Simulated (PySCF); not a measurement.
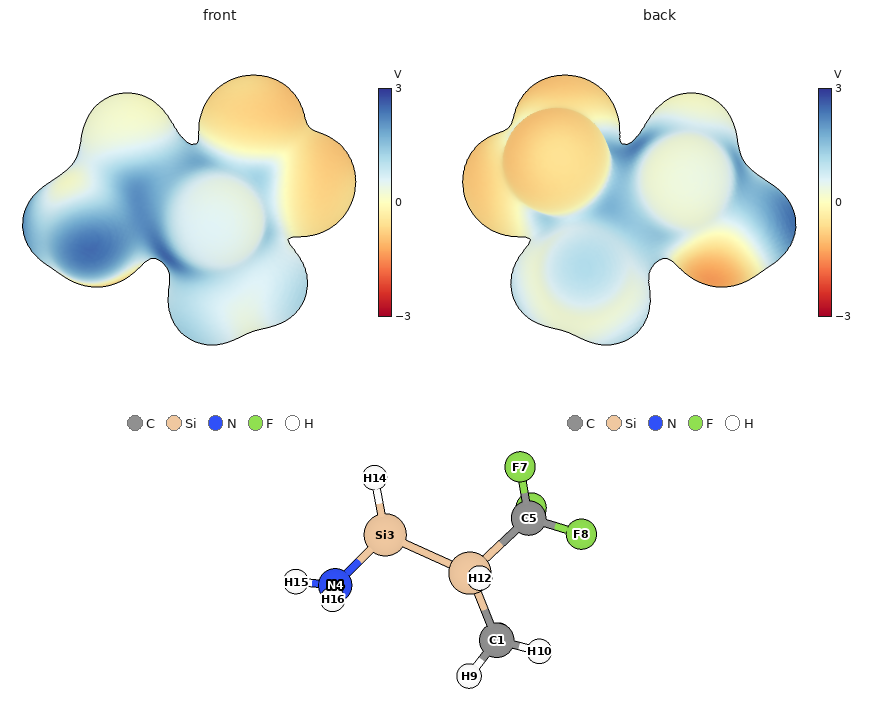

The picture shows: C2H8F3NSi2. The electrostatic potential painted on the density surface at 0.004 e/bohr³, seen from the front and from behind; red is negative and blue positive. The bare structure is drawn below in the same view.

Geometry: GFN2-xTB.

All numbers below come from PBE0/pcSseg-1, SCF density, gas phase, non-relativistic in PySCF.

```xyz
16

C     1.6986   -1.0943   -0.2340
Si    0.4508    0.1260    0.5186
Si   -1.7405    0.0236   -0.2238
N    -2.2928   -1.5167    0.3231
C     1.1413    1.8496   -0.0857
F     1.0869    1.9838   -1.4318
F     0.4433    2.8953    0.4138
F     2.4277    2.0677    0.2544
H     1.4730   -2.1152    0.0595
H     2.7170   -0.8730    0.0795
H     1.6754   -1.0547   -1.3212
H     0.7121    0.2340    1.9669
H    -1.8855   -0.0561   -1.6804
H    -2.5435    1.1722    0.2368
H    -3.1695   -1.8672   -0.0277
H    -2.2020   -1.7661    1.2947
```

**Where is the surface potential most negative and most positive?**

The most negative region (about −1.2 V, or −28 kcal/mol for a unit charge) lies over N4, the most positive (about +2.4 V, or +55 kcal/mol for a unit charge) over Si2, H15 and H16. N4 is a likely acceptor of a hydrogen bond.

**How polar is the molecule by this calculation?**

Its dipole moment is 3.92 D.

Timing: the PBE0/pcSseg-1 NMR shielding run behind this (16 atoms in its input) took 65 s (wall time) on one thread of Arm Neoverse N1, with a peak memory of 0.84 GiB. The host was shared with other jobs.
